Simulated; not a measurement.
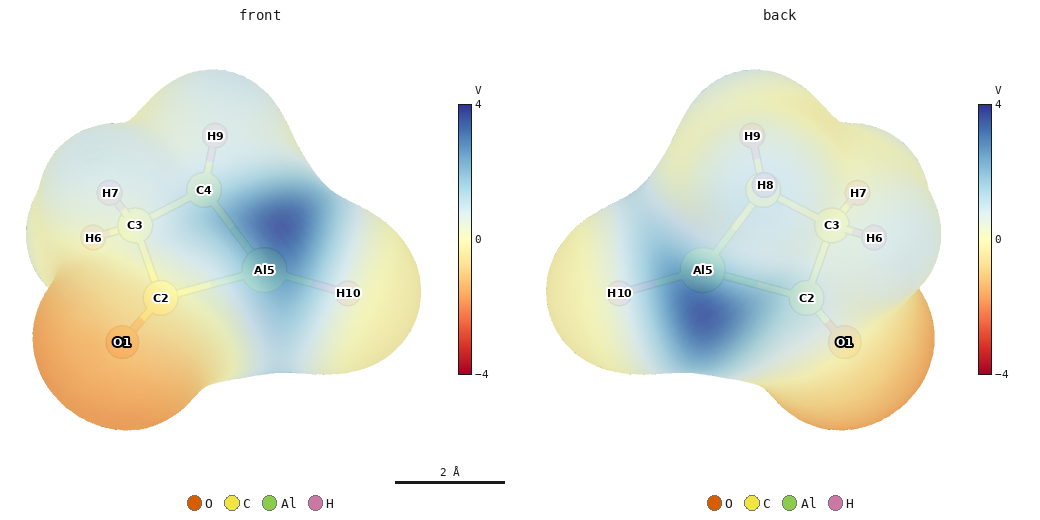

C3H5AlO (SMILES O=[C]1C[CH2][AlH]1). The molecular electrostatic potential painted on the density surface at 0.002 e/bohr³, seen from the front and from behind; the colour scale runs from red (negative) to blue (positive).

Geometry: PBE0-D4/def2-TZVP.

Method: RKS PBE0-D4/def2-TZVPP.

```xyz
10

O     1.3659   -1.6830   -1.3668
C     0.7243   -0.7957   -0.8879
C     0.2948   -0.6822    0.6022
C    -0.5701    0.5910    0.6968
Al   -0.2690    0.9664   -1.2174
H    -0.2285   -1.6012    0.8856
H     1.2072   -0.6311    1.2066
H    -1.6065    0.3847    0.9733
H    -0.1920    1.3242    1.4111
H    -0.6431    2.0759   -2.3006
```

**Where is the surface potential most negative and most positive?**

The most negative region (about −1.7 V) lies over O1, the most positive (about +3.5 V) over Al5. O1 is a likely acceptor of a hydrogen bond.

Cost: the PBE0-D4/def2-TZVPP single point behind this (10 atoms in its input) took 4.9 s of wall time on 2 threads of Intel Xeon Platinum 8259CL. Command: `dft run in.yaml --threads 2 --pin off --events-out ev --progress --plain --max-ram 4352MiB`. The host was shared, and the program was a development build.
